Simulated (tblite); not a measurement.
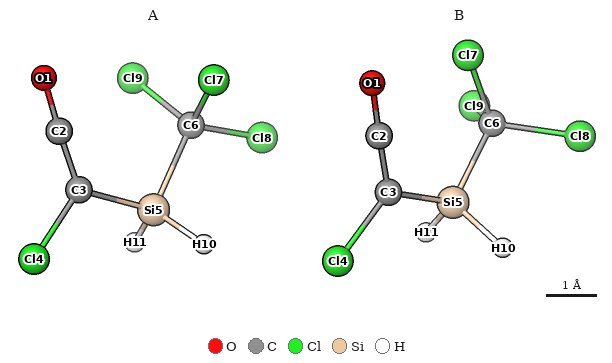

Two geometries of C3H2Cl4OSi, drawn at one scale. One is the start of a relaxation, the other its converged end. The picture is a ball-and-stick view, seen from a free direction.

Level of theory: tblite, GFN2-xTB geometry optimisation, gas phase. 

> Which one is relaxed?

Structure A is the relaxed one. The largest moves after the best rigid fit, 1.29 Å, are those of Cl7 and Cl9. By element the largest moves are Cl 1.29 Å, O 0.87 Å, C 0.51 Å, H 0.38 Å, Si 0.24 Å. Among the contacts that change: Si5–C6 1.847 → 1.937 Å, O1–C2 1.230 → 1.156 Å, C3–Si5 1.835 → 1.877 Å, C2–C3 1.333 → 1.300 Å. Bond angles that change, for instance: C3–Si5–C6 112.8° → 105.4°, H10–Si5–H11 108.5° → 115.0°, C3–Si5–H10 106.7° → 111.6°. Among other motions, groups turn about Si5–C6 by about 50°. The energy falls by 0.617 eV in 83 geometry steps.

Cost: the GFN2-xTB geometry optimisation behind this (11 atoms in its input) took 0.81 s of wall time on one thread of Arm Neoverse V2, with a peak memory of 0.18 GiB. The host was shared, so the time is rough.
